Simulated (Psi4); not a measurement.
# M06-L/cc-pVDZ run of CBrCl2F (bromodichlorofluoromethane)

What is the energy change on altering one bond length of CBrCl2F (bromodichlorofluoromethane) at M06-L/cc-pVDZ? 

The calculation is run with Psi4 1.11.

2 further runs of the same task are left out: 2 set aside as unsound or not needed.

## 1. The system as given

The species is CBrCl2F (5 atoms), meant as a singlet with charge 0. As SMILES, `FC(Cl)(Cl)Br`. Geometry: relaxed at PBE0-D4/def2-TZVP.

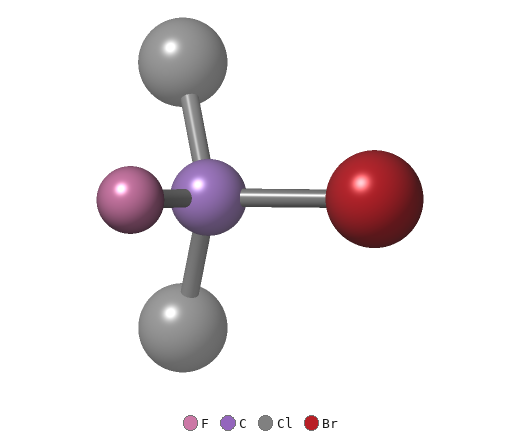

Viewed from a chosen angle; fluorine pink, carbon purple, chlorine grey, bromine red.

## 2. Energy and gradient at M06-L/cc-pVDZ

cbrcl2f.py

```python
import psi4

psi4.set_memory(1600000000)
psi4.set_num_threads(1)
psi4.core.set_output_file('cbrcl2f.out', False)

mol = psi4.geometry("""
F     -0.145400     0.066000     1.392100
C     -0.007200    -0.045400     0.072100
Cl     1.255600    -1.218600    -0.263900
Cl    -1.537300    -0.570800    -0.611000
Br     0.484000     1.695200    -0.630600
symmetry c1
no_reorient
no_com
""")

options = {'basis': 'cc-pVDZ', 'puream': True, 'e_convergence': 1e-09, 'd_convergence': 1e-08, 'scf_type': 'pk', 'dft_radial_points': 99, 'dft_spherical_points': 590}
psi4.set_options(options)

e, wfn = psi4.gradient("m06-l", molecule=mol, return_wfn=True)
psi4.oeprop(wfn, "QUADRUPOLE", "DIPOLE", "WIBERG_LOWDIN_INDICES", title="M06-L")
print('gradient / Eh bohr^-1')
print(e.np.round(6))
print(f'energy = {wfn.energy():.10f} Eh')
for k, v in sorted(psi4.core.scalar_variables().items()):
    print(f'{k:45s} {v:18.10f}')
```

Launch:

```console
$ python cbrcl2f.py
```

cbrcl2f.out:

```text
[...]
  Running in c1 symmetry.
[...]
  Nuclear repulsion =  527.145335204630442
[...]
  Multiplicity = 1
[...]
  Nalpha       = 42
  Nbeta        = 42
[...]
    Number of basis functions: 91
[...]
   @RKS iter   1: -3632.19468031813631   -1.14862e+00   7.15786e-03 ADIIS/DIIS
[...]
   @RKS iter  12: -3632.34447727422867    9.09495e-13   2.09199e-09 DIIS
[...]
    Orbital Energies [Eh]
    ---------------------
    Doubly Occupied:
       1A   -482.208803     2A   -101.224316     3A   -101.224306
       4A    -62.465249     5A    -56.172950     6A    -56.168682
       7A    -56.168638     8A    -24.574899     9A    -10.310804
      10A     -9.448019    11A     -9.447994    12A     -8.752879
      13A     -7.156931    14A     -7.156921    15A     -7.144625
      16A     -7.144616    17A     -7.144555    18A     -7.144545
      19A     -6.529225    20A     -6.511934    21A     -6.511801
      22A     -2.596902    23A     -2.593094    24A     -2.593002
      25A     -2.579853    26A     -2.579852    27A     -1.274672
      28A     -0.905013    29A     -0.830727    30A     -0.775089
      31A     -0.634747    32A     -0.527297    33A     -0.510869
      34A     -0.503228    35A     -0.396268    36A     -0.389507
[...]
  @RKS Final Energy: -3632.34447727422867
   => Energetics <=
    Nuclear Repulsion Energy =            527.1453352046304417
    One-Electron Energy =               -6093.3976398313552636
    Two-Electron Energy =                2097.5244009706543693
    DFT Exchange-Correlation Energy =    -163.6165736181578723
    Empirical Dispersion Energy =           0.0000000000000000
    VV10 Nonlocal Energy =                  0.0000000000000000
    Total Energy =                      -3632.3444772742286659
[...]
  -Total Gradient:
     Atom            X                  Y                   Z
    ------   -----------------  -----------------  -----------------
       1        0.000833482031    -0.000076017522    -0.006826153280
       2       -0.000687848649    -0.003735020363    -0.001542415640
       3       -0.007758284636     0.007510467838     0.001743164525
       4        0.009607301993     0.003474319608     0.003903910542
       5       -0.002012378184    -0.007211355074     0.002793580644
[...]
 Multipole Moments:
 ------------------------------------------------------------------------------------
     Multipole            Electronic (a.u.)      Nuclear  (a.u.)        Total (a.u.)
 ------------------------------------------------------------------------------------
 L = 1.  Multiply by 2.5417464519 to convert [e a0] to [Debye]
 Dipole X            :        -20.3779229           20.4077193            0.0297965
 Dipole Y            :        -55.1754231           55.2438756            0.0684525
 Dipole Z            :         45.2083550          -45.3209237           -0.1125687
 Magnitude           :                                                    0.1350751
 L = 2.  Multiply by 1.3450342976 to convert [e a0^2] to [Debye ang]
 Quadrupole XX       :       -308.2822316          269.1387522          -39.1434794
 Quadrupole XY       :        -62.3883990           62.6306393            0.2422402
[...]
```

The script printed:

```text
gradient / Eh bohr^-1
[[ 8.330e-04 -7.600e-05 -6.826e-03]
 [-6.880e-04 -3.735e-03 -1.542e-03]
 [-7.758e-03  7.510e-03  1.743e-03]
 [ 9.607e-03  3.474e-03  3.904e-03]
 [-2.012e-03 -7.211e-03  2.794e-03]]
energy = -3632.3444772742 Eh
CURRENT ENERGY                                  -3632.3444772742
CURRENT REFERENCE ENERGY                        -3632.3444772742
DD SOLVATION ENERGY                                 0.0000000000
DFT FUNCTIONAL TOTAL ENERGY                     -3632.3444772742
DFT TOTAL ENERGY                                -3632.3444772742
DFT VV10 ENERGY                                     0.0000000000
DFT XC ENERGY                                    -163.6165736182
GRID ELECTRONS ALPHA                               41.9999999713
GRID ELECTRONS BETA                                41.9999999713
GRID ELECTRONS TOTAL                               83.9999999427
NUCLEAR REPULSION ENERGY                          527.1453352046
ONE-ELECTRON ENERGY                             -6093.3976398314
PCM POLARIZATION ENERGY                             0.0000000000
PE ENERGY                                           0.0000000000
SCF ITERATION ENERGY                            -3632.3444772742
SCF ITERATIONS                                     12.0000000000
SCF TOTAL ENERGY                                -3632.3444772742
TWO-ELECTRON ENERGY                              2097.5244009707
XC GRID RADIAL POINTS                              99.0000000000
XC GRID SPHERICAL POINTS                          590.0000000000
XC GRID TOTAL POINTS                           264898.0000000000
```

Wall time 91 s (1 thread of AMD EPYC 9R45 (Zen 5), shared host); peak memory 1.1 GiB.

## 3. The distorted shape: the energy at M06-L/cc-pVDZ

cbrcl2f.json

```json
{
  "schema_name": "qcschema_input",
  "schema_version": 1,
  "molecule": {
    "schema_name": "qcschema_molecule",
    "schema_version": 2,
    "symbols": ["F", "C", "Cl", "Cl", "Br"],
    "geometry": [-1.01733595, -2.50662533, 3.69299161, -0.7561758, -2.71714082, 1.19855313, 1.63017035, -4.93416751, 0.56360515, -3.64764574, -3.71000292, -0.09231879, 0.91462744, 3.20346373, -1.19166129],
    "molecular_charge": 0,
    "molecular_multiplicity": 1,
    "fix_symmetry": "c1"
  },
  "driver": "energy",
  "model": {
    "method": "m06-l",
    "basis": "cc-pVDZ"
  },
  "keywords": {
    "puream": true,
    "e_convergence": 1e-09,
    "d_convergence": 1e-08,
    "scf_type": "pk",
    "dft_radial_points": 99,
    "dft_spherical_points": 590
  }
}
```

Launch:

```console
$ psi4 --qcschema cbrcl2f.json -n 1 --memory 1600MB
```

stdout:

```text
[...]
  Running in c1 symmetry.
[...]
  Nuclear repulsion =  414.951965466621914
[...]
  Multiplicity = 1
[...]
  Nalpha       = 42
  Nbeta        = 42
[...]
    Number of basis functions: 91
[...]
   @RKS iter   1: -3631.86659382282687   -1.20497e+00   8.37393e-03 ADIIS/DIIS
[...]
   @RKS iter  21: -3632.24745143032033   -3.18323e-12   1.28917e-09 DIIS
[...]
    Orbital Energies [Eh]
    ---------------------
    Doubly Occupied:
       1A   -482.169200     2A   -101.264121     3A   -101.264115
       4A    -62.423425     5A    -56.131721     6A    -56.127027
       7A    -56.127027     8A    -24.617261     9A    -10.323908
      10A     -9.486332    11A     -9.486306    12A     -8.706867
      13A     -7.195161    14A     -7.195155    15A     -7.183838
      16A     -7.183832    17A     -7.182427    18A     -7.182421
      19A     -6.483655    20A     -6.465634    21A     -6.465634
      22A     -2.551089    23A     -2.546870    24A     -2.546869
      25A     -2.533324    26A     -2.533324    27A     -1.305616
      28A     -0.922055    29A     -0.859577    30A     -0.683424
      31A     -0.667464    32A     -0.547679    33A     -0.533438
      34A     -0.510527    35A     -0.421978    36A     -0.396110
[...]
  @RKS Final Energy: -3632.24745143032033
   => Energetics <=
    Nuclear Repulsion Energy =            414.9519654666219139
    One-Electron Energy =               -5869.2279563191341367
    Two-Electron Energy =                1985.4502600144758162
    DFT Exchange-Correlation Energy =    -163.4217205922842027
    Empirical Dispersion Energy =           0.0000000000000000
    VV10 Nonlocal Energy =                  0.0000000000000000
    Total Energy =                      -3632.2474514303203250
[...]
 Multipole Moments:
 ------------------------------------------------------------------------------------
     Multipole            Electronic (a.u.)      Nuclear  (a.u.)        Total (a.u.)
 ------------------------------------------------------------------------------------
 L = 1.  Multiply by 2.5417464519 to convert [e a0] to [Debye]
 Dipole X            :          3.0979029           -3.4755205           -0.3776176
 Dipole Y            :         11.6858134          -13.1201051           -1.4342917
 Dipole Z            :         -3.1115270            3.4719985            0.3604715
 Magnitude           :                                                    1.5263445
[...]
```

The result, in JSON:

```text
{
 "driver": "energy",
 "model": {
  "method": "m06-l",
  "basis": "cc-pVDZ"
 },
 "success": true,
 "return_result": -3632.2474514303203,
 "properties": {
  "calcinfo_nbasis": 91,
  "calcinfo_nmo": 91,
  "calcinfo_nalpha": 42,
  "calcinfo_nbeta": 42,
  "calcinfo_natom": 5,
  "nuclear_repulsion_energy": 414.9519654666219,
  "return_energy": -3632.2474514303203,
  "scf_one_electron_energy": -5869.227956319134,
  "scf_two_electron_energy": 1985.4502600144758,
  "scf_xc_energy": -163.4217205922842,
  "scf_dipole_moment": [-0.37761762064981186, -1.434291737216208, 0.36047153778768326],
  "scf_total_energy": -3632.2474514303203,
  "scf_iterations": 21
 }
}
```

Wall time 38 s (1 thread of AMD EPYC 9R45 (Zen 5), shared host); peak memory 1 GiB.

## 4. Outcome

At M06-L/cc-pVDZ:

| quantity | value |
| --- | --- |
| first shape: total energy | -3632.34448 Eh |
| first shape: dipole moment | 0.34 D |
| first shape: HOMO energy | -7.62 eV |
| first shape: LUMO energy | -2.43 eV |
| first shape: HOMO–LUMO gap | 5.19 eV |
| first shape: largest force on an atom | 0.562 eV/Å |
| distorted shape: total energy | -3632.24745 Eh |
| distorted shape: dipole moment | 3.88 D |
| distorted shape: HOMO energy | -6.66 eV |
| distorted shape: LUMO energy | -6.35 eV |
| distorted shape: HOMO–LUMO gap | 0.31 eV |
| energy change with the C2–Br5 bond stretched from 1.940 to 3.493 Å | 2.640 eV |

One bond (distorted shape) is far stretched, which a spin-restricted single reference describes badly; a broken-symmetry solution may lie lower. With the C2–Br5 bond stretched from 1.940 to 3.493 Å the energy rises by 2.64 eV (61 kcal/mol). The first shape isn't relaxed at this level, so the change isn't measured from a minimum. A restricted reference can't describe the breaking bond well at this length. The largest force (first shape) is 0.56 eV/Å: the shape isn't a stationary point for this species at this level.
